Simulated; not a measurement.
# YP (zincblende type): Wannier inputs, tried as typed

Aim: run 1 Wannier input for YP (zincblende type) as typed, and read from each log whether it ends well.

Method: plane waves, PAW; settings as the input shows.

2 further runs of the same task are left out: 2 that didn't finish. Runs told in other sessions of the task aren't counted.

## Step 1: Starting point

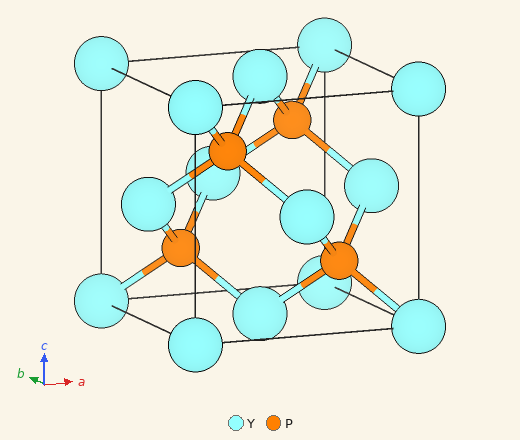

Start, viewed slightly off an axis; yttrium teal, phosphorus orange. Atoms on the faces are drawn again on the opposite ones. The cell drawn here is the conventional one.

As a file:

```
CELL_PARAMETERS angstrom
0.00000 3.14490 3.14490
3.14490 0.00000 3.14490
3.14490 3.14490 0.00000
ATOMIC_POSITIONS crystal
Y 0.00000 0.00000 0.00000
P 0.25000 0.25000 0.25000
```

The cell was relaxed beforehand with r2SCAN; those runs aren't shown.

## Step 2: Run 1

input.yaml reads:

```yaml
crystal:
  lattice:
    - [0.0, 3.1448956124, 3.1448956124]
    - [3.1448956124, 0.0, 3.1448956124]
    - [3.1448956124, 3.1448956124, 0.0]
  atoms:
    - { symbol: "Y", position: [0.0, 0.0, 0.0] }
    - { symbol: P, position: [0.25, 0.25, 0.25] }
kpoints:
  mp_grid: { grid: [6, 6, 6] }
  band_path:
    path:
      - [[0.0, 0.0, 0.0], [-0.5, -0.5, 0.0], [-0.375, -0.375, 0.25]]
      - [[-0.375, -6.295082151948e-18, 0.375], [0.0, 0.0, 0.0], [7.583110718937e-18, 7.583110718937e-18, 0.5], [-0.5, -0.25, 0.25], [-0.5, -0.5, 0.0]]
    npoints: 10
hamiltonian:
  xc: pbe
scf:
  occupations: { method: fixed }
  n_extra_bands: 6
output:
  forces: false
  stress: false
  eigenvalues: true
  wannier:
    kmesh: [4, 4, 4]
    projections: [{ species: "Y", l: d, shell: 4 }, { species: P, l: p, shell: 3 }]
    minimise: true
    write_hr: true
    conv_tol: 0.001
    max_iter: 1000
```

On the command line:

```console
> dft run input.yaml --threads 4 --pin off --max-ram 3686MiB --backend cpu --events-out ev --progress --plain --runs-dir out
```

The log of the run, shortened:

```text
Warning: RAYON_NUM_THREADS=4 ignored (pool sized by the plan → 4); use --threads N
scf.n_extra_bands = 6 over 8 filled bands (N_el = 16.0): the run solves 14 bands
[...]
Pseudopotentials: kind: paw
Pseudopotential: Y, paw, valence charge 11, recommended cutoff 420 eV (normal), Y.paw
Pseudopotential: P, paw, valence charge 5, recommended cutoff 420 eV (normal), P.paw
Functional definition: PBE
[...]
Crystal: 2 atoms, lattice volume = 62.208 Å³
Basis set: ecut = 420 eV, 1243 PW (Γ)
Bands: 14, of which v1, the nominal top of the filled ones, is band 8 counted from 1 (7 counted from 0)
Symmetry: 24 space group operations
Space group: F-43m (ITA 216), of the structure as read, at distance tolerance 4.0e-5 Å
k-points: 16 of 216 (time reversal used)
[...]
SCF iter   1: F=—  HF=-4606.596065 eV  |F-HF|=—  |Δ(HF+E_count)|=         —  Δρ=1.70e-3  dr2=2.85e-3  ethr=1.77e-3  ⟨swp⟩=5.4  Hψ=1119  notcnv=0  defer=60
[...]
SCF iter   6: F=-4606.595056 eV  HF=-4606.595056 eV  |F-HF|=3.13e-9  |Δ(HF+E_count)|=   1.32e-7  Δρ=4.01e-6  dr2=8.84e-9  ethr=6.25e-10  ⟨swp⟩=9.2  Hψ=1055  notcnv=0
[...]
NSCF: frozen V_eff on 62 k-points
NSCF: frozen V_eff on 10 k-points
the Wannier pass solved 10 of the 64 points of its mesh, and has the states at the others by symmetry: states obtained by the crystal's operations at points that were solved too leave a residual of 1.64e-13 eV (read by the count's bands and the next), within 6.67e-6 eV
NSCF: frozen V_eff on 10 k-points
the Wannier pass solved 10 of the 64 points of its mesh, and has the states at the others by symmetry: states obtained by the crystal's operations at points that were solved too leave a residual of 1.77e-13 eV (read by the count's bands and the next), within 6.67e-6 eV
SCF converged after 6 iterations
Free energy (F): -4606.595056 eV
[...]
E sigma→0 (E₀):  -4606.595056 eV
Fermi energy:    5.088987 eV
[...]
--- Band table (eV; the first three rows and the last of 16) ---
  k-point 0: bands = ["-36.4919", "-16.4729", "-16.4729", "-16.4729", "-3.4534", "4.2751", "4.2751", "4.2751", "8.0659", "8.4909", "8.4909", "12.0119", "12.0119", "12.0119"]
[...]
Wannier search: line search 1 of at most 1000: gauge-dependent spread (as the search counts it) 3.5903260 Å², largest recent change 6.4e-1 Å² and fall left 3.7e-3 Å² against conv_tol 1.0e-3 Å², 0 stops escaped
WARN: <dir> 8 periodic images of 8 elements of H(R) lie 4.88e-4 to 1.95e-3 Å beyond their element's nearest image, near the 9.77e-4 Å window within which an element is shared among its images; whether they share it moves the interpolated H(k) by 6.6e-3 eV (Frobenius norm, root mean square [...]
```

Wall time 1.6 s (4 threads of Arm Neoverse V2, shared host); peak memory 0.3 GiB.

wannier.win names the bands that the functions span: 6-8, combinations of 9-14 (counted from 1; 8 are filled). Combinations are drawn from entangled bands, so such a model needn't follow any one band.

The head of wannier.spreads.toml:

```toml
omega_i_ang2 = 18.030758579098205
omega_d_ang2 = 0.130187200604935
omega_od_ang2 = 3.0176393272086224
omega_total_ang2 = 21.17858510691176
least_projectability = 0.3877046467547281
b_vectors_match_mmn = true
n_iter = 20
converged = true
rejected_fitted_steps = 0
```

The functions (centres in Å, on-site energies from the top of the filled bands):

```csv
n,x,y,z,spread (Å²),on-site (eV),nearest atoms,distance (Å)
1,-0.044,-0.115,0.227,2.718,3.659,Y1,0.26
2,0.157,-0.127,-0.166,2.728,3.677,Y1,0.26
3,-0.231,0.154,0.181,2.829,3.862,Y1,0.33
4,-0.082,0.204,-0.126,2.714,3.653,Y1,0.25
5,0.194,-0.109,-0.105,2.701,3.631,Y1,0.25
6,1.520,1.516,1.447,2.495,0.306,P2,0.15
7,1.507,1.688,1.634,2.499,0.311,P2,0.15
8,1.691,1.503,1.631,2.495,0.307,P2,0.15
```

Along the path each interpolated band stays within 0.05, 0.04, 0.02, 0.11, 0.14, 0.55, 0.10, 0.16 eV of the nearest computed level, from the lowest band up.

## Step 3: How the runs ended

| run | settings | ended | result | time |
| --- | --- | --- | --- | --- |
| 1 | PBE, 8 functions, 4×4×4 | converged | spread 21.18 Å² | 1.6 s |

In words: 1 converged. These values shouldn't be quoted for the material: the settings weren't chosen for accuracy.
